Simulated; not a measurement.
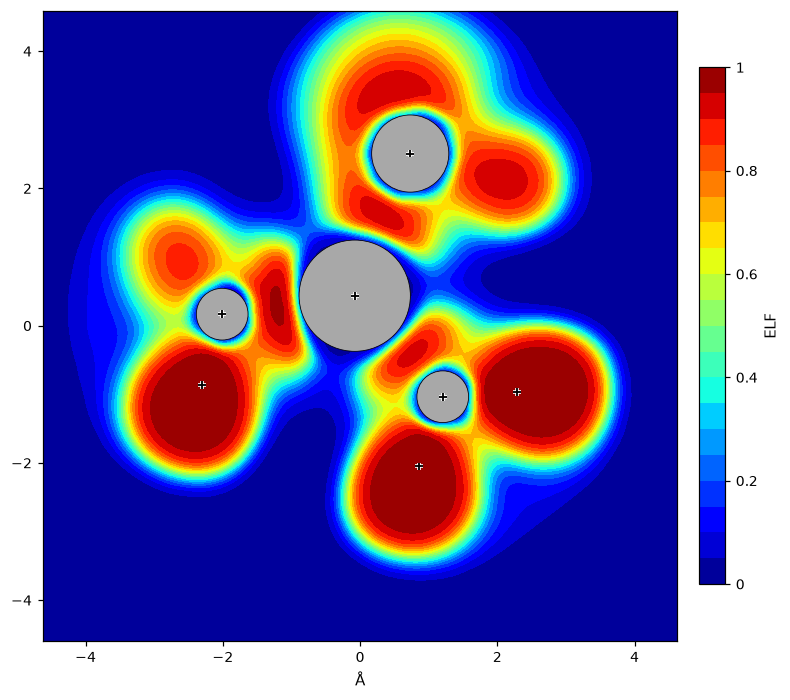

The ELF on a plane through atoms (crosses mark nuclei in the plane; grey discs cover the cores).

Theory: isolated molecule in a Gaussian basis; Kohn-Sham density functional theory, functional PBE0.

Candidates:
A. CuH5Si2
B. C2H8AlNS
C. BBrOSi

### Which candidate gave the map?

Candidate B: C2H8AlNS on the plane of atoms C2, Al3 and S5, which holds C, Al, S and H. C–Al (1.95 Å): the ELF peaks at about 0.95 between the atoms; a polar covalent bond. Al–S (2.22 Å): the ELF peaks at about 0.95 in the valence shell of S, 1.0 Å from its nucleus, and is about 0.90 at the midpoint.

Cost: 3 timed runs behind this took 4.2 to 12 s of wall time each, on 1 to 2 threads of Intel Xeon 6975P-C (Granite Rapids) or Intel Xeon Platinum 8375C (Ice Lake). Shared hosts; development build.
